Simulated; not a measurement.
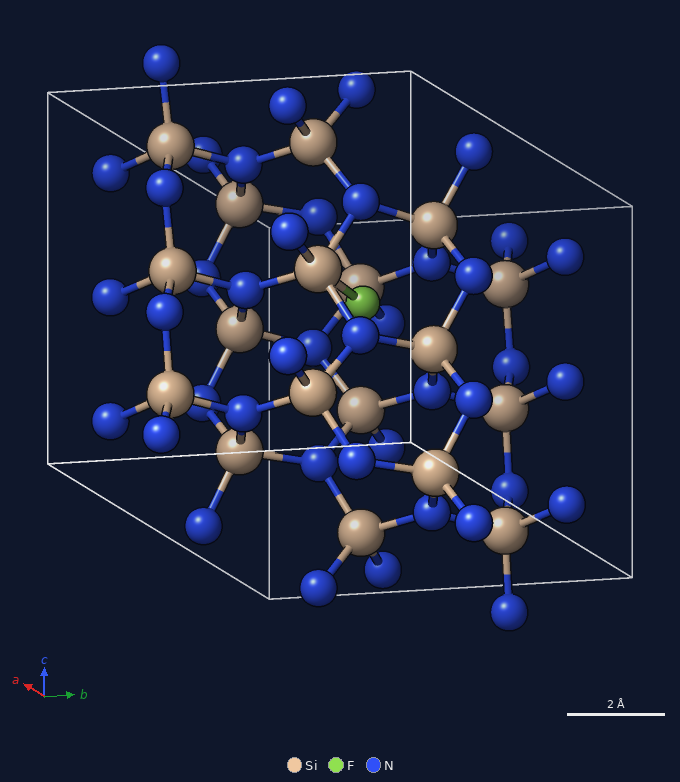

Fig. 1: The input geometry (ball-and-stick view of the cell of the calculation, seen at an oblique angle; bonded neighbours outside the cell are drawn too). An atom can appear more than once, as a periodic image.

# Single-point calculation, with input and output: Si₁₈FN₂₄ (part 1 of 2)

Si₁₈FN₂₄ (defect cell, 43 atoms in the cell), computed with DFT, HSE06, PAW, plane waves (unnamed code).

### Input file
```yaml
crystal:
  lattice:
    - [7.624715, 0.000000, 0.000000]
    - [-3.812357, 6.603197, 0.000000]
    - [0.000000, 0.000000, 8.731299]
  atoms:
    - { symbol: Si, position: [0.170275, 0.752523, 0.078678] }
    - { symbol: Si, position: [0.161800, 0.747872, 0.412246] }
    - { symbol: Si, position: [0.160945, 0.747565, 0.746572] }
    - { symbol: Si, position: [0.213712, 0.383603, 0.078926] }
    - { symbol: Si, position: [0.201229, 0.373966, 0.744995] }
    - { symbol: Si, position: [0.587479, 0.816143, 0.079463] }
    - { symbol: Si, position: [0.585254, 0.810244, 0.413287] }
    - { symbol: Si, position: [0.586642, 0.811199, 0.746855] }
    - { symbol: Si, position: [0.806917, 0.220107, 0.244923] }
    - { symbol: Si, position: [0.800226, 0.221962, 0.579428] }
    - { symbol: Si, position: [0.806828, 0.220536, 0.913910] }
    - { symbol: Si, position: [0.769172, 0.589560, 0.241979] }
    - { symbol: Si, position: [0.754143, 0.594591, 0.579835] }
    - { symbol: Si, position: [0.769210, 0.590701, 0.915860] }
    - { symbol: Si, position: [0.393023, 0.158087, 0.246138] }
    - { symbol: Si, position: [0.382923, 0.152311, 0.579188] }
    - { symbol: Si, position: [0.393106, 0.157706, 0.911913] }
    - { symbol: Si, position: [0.202162, 0.375895, 0.413939], spin: 0.143 }
    - { symbol: F, position: [0.509874, 0.568983, 0.578959], spin: 0.143 }
    - { symbol: N, position: [0.326694, 0.647325, 0.077528] }
    - { symbol: N, position: [0.318992, 0.642962, 0.407085], spin: 0.143 }
    - { symbol: N, position: [0.318944, 0.641825, 0.753773] }
    - { symbol: N, position: [0.652045, 0.326402, 0.244162] }
    - { symbol: N, position: [0.643203, 0.327504, 0.579694] }
    - { symbol: N, position: [0.651948, 0.326782, 0.914049] }
    - { symbol: N, position: [0.320862, 0.014894, 0.079130] }
    - { symbol: N, position: [0.320407, 0.010680, 0.410848] }
    - { symbol: N, position: [0.320230, 0.010115, 0.747237] }
    - { symbol: N, position: [0.953812, 0.284597, 0.079394] }
    - { symbol: N, position: [0.945414, 0.288749, 0.412129], spin: 0.143 }
    - { symbol: N, position: [0.945077, 0.288313, 0.746656] }
    - { symbol: N, position: [0.698917, 0.666759, 0.079287] }
    - { symbol: N, position: [0.740969, 0.702466, 0.399658], spin: 0.143 }
    - { symbol: N, position: [0.741716, 0.704480, 0.759153] }
    - { symbol: N, position: [0.648011, 0.958043, 0.245787] }
    - { symbol: N, position: [0.647411, 0.957521, 0.579627] }
    - { symbol: N, position: [0.647854, 0.958749, 0.913788] }
    - { symbol: N, position: [0.026091, 0.677549, 0.242074] }
    - { symbol: N, position: [0.019028, 0.677351, 0.579205] }
    - { symbol: N, position: [0.025351, 0.676096, 0.916430] }
    - { symbol: N, position: [0.278147, 0.306458, 0.247112], spin: 0.143 }
    - { symbol: N, position: [0.228160, 0.260105, 0.579115], spin: 0.143 }
    - { symbol: N, position: [0.277458, 0.304965, 0.911193] }
  symmetry: { detect: false }
kpoints:
  mp_grid: { grid: [1, 1, 1], shift: [0.25, 0.25, 0.25] }
hamiltonian:
  xc: hse06
magnetization:
  spin_polarized: true
scf:
  occupations: { method: fermi_dirac, width: 0.01 }
output:
  forces: true
  eigenvalues: true
  populations: true
  eigenstates: { kpoints: [[0.25, 0.25, 0.25]], e_range: [-6.0, 6.0], localisation: true }
```

Run on 1 × NVIDIA H100 80GB HBM3, 4 threads of AMD EPYC, 65 GiB of memory available, shared host.

Launch command:
```bash
dft run in.yaml --threads 4 --pin off --max-ram 61750MiB --runs-dir r --events-out ev --progress --plain --backend cuda --devices 0, --max-vram 37GiB
```

### Output
```
Pseudopotentials: kind: paw
Functional definition: HSE06
  parameter a = 0.25
  parameter omega = 0.11/bohr
  exchange = pbe_x - a*pbe_x_sr(omega) + a*exact_x_sr(omega)
  correlation = pbe_c
Crystal: 43 atoms, lattice volume = 439.599 Å³
Basis set: ecut = 420 eV, 8663 PW (Γ), exchange–correlation on 108×108×120 points (8 copies of the dense FFT grid, shifted against one another)
Bands: 144, of which v1, the nominal top of the filled ones, is band 100 counted from 1 (99 counted from 0)
Symmetry: 1 space group operations
k-points: 1
Non-local potential: Si, projectors of the file, l = 0: 2, l = 1: 2, l = 2: 2
Non-local potential: F, projectors of the file, l = 0: 2, l = 1: 2, l = 2: 1
Non-local potential: N, projectors of the file, l = 0: 2, l = 1: 2, l = 2: 1
PAW form: soft (Blöchl's): semilocal exchange-correlation on the pseudo side does not see the compensation charge
PAW frozen core: Si, regenerated for the run's functional, and the local potential with it (the file was generated under x = pbe(κ = 0.804, μ = 0.2195149727645171), c = pbe(β = 0.06672455060314922))
PAW frozen core: F, regenerated for the run's functional, and the local potential with it (the file was generated under x = pbe(κ = 0.804, μ = 0.2195149727645171), c = pbe(β = 0.06672455060314922))
PAW frozen core: N, regenerated for the run's functional, and the local potential with it (the file was generated under x = pbe(κ = 0.804, μ = 0.2195149727645171), c = pbe(β = 0.06672455060314922))
PAW one-centre angular grid: Si, 110 points (default); XC on 64 Gauss nodes
PAW one-centre angular grid: F, 110 points (default); XC on 64 Gauss nodes
PAW one-centre angular grid: N, 110 points (default); XC on 64 Gauss nodes
Initial density: superposition of atomic densities (chi_scale 0.1, normalization cell, long waves kept (reshape's long-wave potential 0.64 eV rms))
Starting moments: Σ|m| = 1.001 μB on 7 of 43 sites
Initial wavefunctions: pseudopotential atomic-orbital guess
Functional: x = pbe(κ = 0.804, μ = 0.2195149727645171), c = pbe(β = 0.06672455060314922), warm-up for x = pbe(κ = 0.804, μ = 0.2195149727645171) + 0.25 (exact − pbe) at short range (hse, ω = 0.20786987370883472 Å⁻¹), c = pbe(β = 0.06672455060314922); HSE06 as pw.x's `hse` composes it (authors' and Libxc's form: `xc: wpbeh`)
iter 1 solved again at ethr=9.02e-2 eV; its pass at ethr=1.00e-1 eV (dr2=1.80e2 eV) is discarded
SCF iter   1: F=—  HF=-21556.345689 eV  |F-HF|=—  |Δ(HF+E_count)|=         —  Δρ=1.00e-1 (↑8.83e-2 ↓1.00e-1)  dr2=1.79e2  dr2_m=6.98e-1  M=0.999 μB ∫|m|=1.081 μB  β_m=0.30  ethr=9.02e-2  ⟨swp⟩=2.0  Hψ=1602  notcnv=0
preconditioner: auto → none  [insulator: Δε(μ)=0.157 eV  Ē_g=15.339 eV  σ=0.010 eV  W_gap=1.00  n_scr=108 (ndim 8)  ℏωp=25.0 eV  f_vac=0.007  D(μ)=0.08/eV (n_scr^D=0)]
SCF iter   2: F=—  HF=-21513.179571 eV  |F-HF|=—  |Δ(HF+E_count)|=    4.32e1  Δρ=4.30e-2 (↑3.54e-2 ↓4.30e-2)  dr2=1.98e1  dr2_m=2.30e-1  M=0.699 μB ∫|m|=0.766 μB  β_m=0.30  ethr=9.01e-2  ⟨swp⟩=5.0  Hψ=750  notcnv=0
SCF iter   3: F=—  HF=-21509.573387 eV  |F-HF|=—  |Δ(HF+E_count)|=    3.61e0  Δρ=2.23e-2 (↑1.93e-2 ↓2.23e-2)  dr2=5.23e0  dr2_m=9.27e-2  M=0.833 μB ∫|m|=0.880 μB  β_m=0.30  ethr=9.94e-3  ⟨swp⟩=6.0  Hψ=737  notcnv=0
SCF iter   4: F=—  HF=-21509.572374 eV  |F-HF|=—  |Δ(HF+E_count)|=   1.01e-3  Δρ=1.89e-2 (↑1.33e-2 ↓1.89e-2)  dr2=3.41e0  dr2_m=1.69e-1  M=0.995 μB ∫|m|=1.061 μB  β_m=0.30  ethr=2.63e-3  ⟨swp⟩=7.0  Hψ=743  notcnv=0  defer=2
SCF iter   5: F=—  HF=-21509.221898 eV  |F-HF|=—  |Δ(HF+E_count)|=   3.50e-1  Δρ=9.75e-3 (↑8.90e-3 ↓9.75e-3)  dr2=7.28e-1  dr2_m=2.86e-2  M=0.999 μB ∫|m|=1.047 μB  β_m=0.30  ethr=1.71e-3  ⟨swp⟩=5.0  Hψ=665  notcnv=0
SCF iter   6: F=—  HF=-21509.255034 eV  |F-HF|=—  |Δ(HF+E_count)|=   3.31e-2  Δρ=6.94e-3 (↑4.95e-3 ↓6.94e-3)  dr2=4.82e-1  dr2_m=2.59e-2  M=0.992 μB ∫|m|=1.047 μB  β_m=0.30  ethr=3.66e-4  ⟨swp⟩=8.5  Hψ=771  notcnv=0  defer=2
Mixer restart at iter 6: flushing history
spin-set hold released at iteration 6 (site moments contracting): the magnetisation degrees of freedom join the quasi-Newton model from the next iteration; the mixer history was flushed
SCF iter   7: F=—  HF=-21509.269587 eV  |F-HF|=—  |Δ(HF+E_count)|=   1.46e-2  Δρ=6.13e-3 (↑3.42e-3 ↓6.13e-3)  dr2=3.83e-1  dr2_m=2.82e-2  M=1.000 μB ∫|m|=1.067 μB  β_m=0.26  ethr=2.42e-4  ⟨swp⟩=7.0  Hψ=800  notcnv=0
SCF iter   8: F=—  HF=-21509.223317 eV  |F-HF|=—  |Δ(HF+E_count)|=   4.63e-2  Δρ=3.17e-3 (↑2.82e-3 ↓3.17e-3)  dr2=6.12e-2  dr2_m=7.81e-3  M=1.000 μB ∫|m|=1.060 μB  β_m=0.34  ethr=1.93e-4  ⟨swp⟩=7.0  Hψ=715  notcnv=0  defer=2
SCF iter   9: F=—  HF=-21509.235813 eV  |F-HF|=—  |Δ(HF+E_count)|=   1.25e-2  Δρ=2.92e-3 (↑1.71e-3 ↓2.92e-3)  dr2=6.01e-2  dr2_m=8.57e-3  M=1.000 μB ∫|m|=1.069 μB  β_m=0.30  ethr=3.07e-5  ⟨swp⟩=6.0  Hψ=727  notcnv=0
SCF iter  10: F=—  HF=-21509.240975 eV  |F-HF|=—  |Δ(HF+E_count)|=   5.16e-3  Δρ=2.16e-3 (↑6.52e-4 ↓2.16e-3)  dr2=6.24e-2  dr2_m=3.12e-3  M=1.000 μB ∫|m|=1.078 μB  β_m=0.26  ethr=3.02e-5  ⟨swp⟩=4.5  Hψ=693  notcnv=0
SCF iter  11: F=—  HF=-21509.237885 eV  |F-HF|=—  |Δ(HF+E_count)|=   3.09e-3  Δρ=8.13e-4 (↑4.53e-4 ↓8.13e-4)  dr2=1.11e-2  dr2_m=4.68e-4  M=1.000 μB ∫|m|=1.079 μB  β_m=0.33  ethr=3.02e-5  ⟨swp⟩=2.0  Hψ=576  notcnv=0
iter 12 solved again at ethr=3.35e-7 eV; its pass at ethr=5.57e-6 eV (dr2=6.67e-4 eV) is discarded
SCF iter  12: F=—  HF=-21509.237174 eV  |F-HF|=—  |Δ(HF+E_count)|=   7.11e-4  Δρ=4.39e-4 (↑2.21e-4 ↓4.39e-4)  dr2=6.70e-4  dr2_m=3.73e-4  M=1.000 μB ∫|m|=1.082 μB  β_m=0.35  ethr=3.35e-7  ⟨swp⟩=2.5  Hψ=1187  notcnv=0
SCF iter  13: F=—  HF=-21509.237381 eV  |F-HF|=—  |Δ(HF+E_count)|=   2.07e-4  Δρ=5.61e-4 (↑1.42e-4 ↓5.61e-4)  dr2=2.06e-3  dr2_m=4.15e-4  M=1.000 μB ∫|m|=1.084 μB  β_m=0.42  ethr=3.35e-7  ⟨swp⟩=2.5  Hψ=489  notcnv=0  recentre
SCF iter  14: F=—  HF=-21509.237352 eV  |F-HF|=—  |Δ(HF+E_count)|=   2.88e-5  Δρ=3.69e-4 (↑7.19e-5 ↓3.69e-4)  dr2=9.44e-4  dr2_m=1.76e-4  M=1.000 μB ∫|m|=1.085 μB  β_m=0.36  ethr=3.35e-7  ⟨swp⟩=3.0  Hψ=498  notcnv=0
SCF iter  15: F=—  HF=-21509.237306 eV  |F-HF|=—  |Δ(HF+E_count)|=   4.57e-5  Δρ=1.00e-4 (↑4.14e-5 ↓1.00e-4)  dr2=4.67e-5  dr2_m=1.61e-5  M=1.000 μB ∫|m|=1.086 μB  β_m=0.41  ethr=3.35e-7  ⟨swp⟩=2.5  Hψ=496  notcnv=0
SCF iter  16: F=—  HF=-21509.237309 eV  |F-HF|=—  |Δ(HF+E_count)|=   2.85e-6  Δρ=5.03e-5 (↑2.68e-5 ↓5.03e-5)  dr2=1.45e-5  dr2_m=3.79e-6  M=1.000 μB ∫|m|=1.087 μB  β_m=0.43  ethr=2.35e-8  ⟨swp⟩=3.0  Hψ=564  notcnv=0
SCF iter  17: F=—  HF=-21509.237309 eV  |F-HF|=—  |Δ(HF+E_count)|=   1.77e-7  Δρ=3.33e-5 (↑1.31e-5 ↓3.33e-5)  dr2=7.06e-6  dr2_m=1.35e-6  M=1.000 μB ∫|m|=1.087 μB  β_m=0.39  ethr=7.27e-9  ⟨swp⟩=3.0  Hψ=523  notcnv=0
SCF iter  18: F=-21509.237308 eV  HF=-21509.237309 eV  |F-HF|=5.07e-7  |Δ(HF+E_count)|=   3.18e-7  Δρ=9.52e-6 (↑4.86e-6 ↓9.52e-6)  dr2=7.05e-7  dr2_m=1.01e-7  M=1.000 μB ∫|m|=1.087 μB  ethr=3.55e-9  ⟨swp⟩=3.0  Hψ=502  notcnv=0
Initial density: handed on by an earlier stage of this run
Starting moments: Σ|m| = 1.001 μB on 7 of 43 sites; this step starts from the density that it was given
Initial wavefunctions: those handed on with the density
Functional: x = pbe(κ = 0.804, μ = 0.2195149727645171) + 0.25 (exact − pbe) at short range (hse, ω = 0.20786987370883472 Å⁻¹), c = pbe(β = 0.06672455060314922); HSE06 as pw.x's `hse` composes it (authors' and Libxc's form: `xc: wpbeh`)
Exchange kernel: α = 0.2500, screened, ω = 0.2079 Å⁻¹, Wigner–Seitz truncation, v(0) = 745.9571 eV·Å³, q-mesh 1×1×1, nearest image of the exchange supercell L = 7.62 Å, pair-density grid 36×36×45, without the augmentation charges, whose exchange is taken in its separable form (sized by the pseudopotential files, 45×45×60 at the most)
Frozen-core exchange: fock
preconditioner: auto → none  [insulator: Δε(μ)=0.738 eV  Ē_g=16.473 eV  σ=0.010 eV  W_gap=1.00  n_scr=108 (ndim 8)  ℏωp=24.9 eV  f_vac=0.031  D(μ)=0.00/eV (n_scr^D=0)]
SCF iter   6: F=—  HF=-21518.584832 eV  |F-HF|=—  |Δ(HF+E_count)|=   1.63e-3  Δρ=3.56e-4 (↑1.71e-4 ↓3.56e-4)  dr2=7.29e-4  dr2_m=2.32e-4  M=1.000 μB ∫|m|=1.165 μB  β_m=0.54  ethr=3.54e-9  ⟨swp⟩=6.0  Hψ=1339  notcnv=0
SCF iter   7: F=-21518.584836 eV  HF=-21518.584854 eV  |F-HF|=1.80e-5  |Δ(HF+E_count)|=   2.25e-5  Δρ=1.14e-4 (↑1.14e-4 ↓9.45e-5)  dr2=4.27e-5  dr2_m=3.60e-5  M=1.000 μB ∫|m|=1.166 μB  ethr=3.54e-9  ⟨swp⟩=6.0  Hψ=1040  notcnv=0
SCF 2 stopped early in 7 iterations: F = -21518.584836 eV  dr2 = 4.27e-5
  Residual-converged pass: ⟨swp⟩=2.5  Hψ=559  notcnv=0  max |occ|·‖R‖ = 6.4e-6 eV (tolerance 6.7e-6 eV)  dr2=4.27e-5  dr2_m=3.60e-5  dr2_onsite=6.65e-6  max |Δocc| = 3.2e-25
  greatest PAW one-centre occupation: 0.943 electrons in one spin orbital (limit 2), on the F atom at site 18 (counted from 0), in its partial waves of l = 0
hybrid outer 1: dexx = +1.958e-1 eV, tail = 2.23e-4 eV
```

Run time: the HSE06 single point behind this (43 atoms in its input) took 23 s of wall time on one NVIDIA H100 GPU, with 4 threads of AMD EPYC 7R13. The machine was shared with other jobs. The unnamed code was a development build.
